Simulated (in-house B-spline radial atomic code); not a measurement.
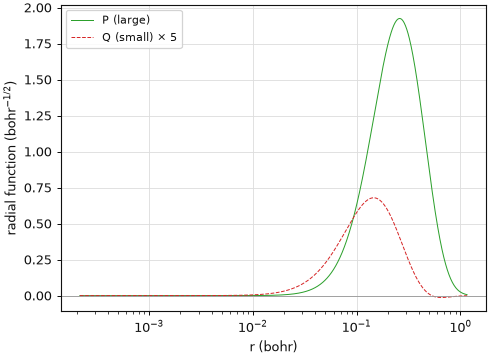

The neptunium ion Np⁴⁰⁺; electrons: [Kr] 4d10 4f7 (open shells shared over both j by 2j + 1). Method: Dirac-Coulomb relativistic LDA (MacDonald-Vosko exchange, VWN5), spherical fractional occupations, Fermi nucleus, basis-set limit; computed with an in-house B-spline radial code.

The plot shows the large and small radial components of one occupied spinor.

### Which spinor (n, l, j) is it?

It is 4f5/2. The spinor has κ = 3: the large component has l = 3 and 0 radial nodes, the small one has l = 2. The small component carries 0.30 % of the norm; ⟨r⟩ = 0.307 bohr and the eigenvalue is −1819 eV. The nodes of P give n − l − 1 and its extent picks the shell; Q has as many nodes as P for κ < 0 and one more for κ > 0.

Time and hardware: the calculation behind this needed 1.4 s of wall time on one thread (processor not recorded).
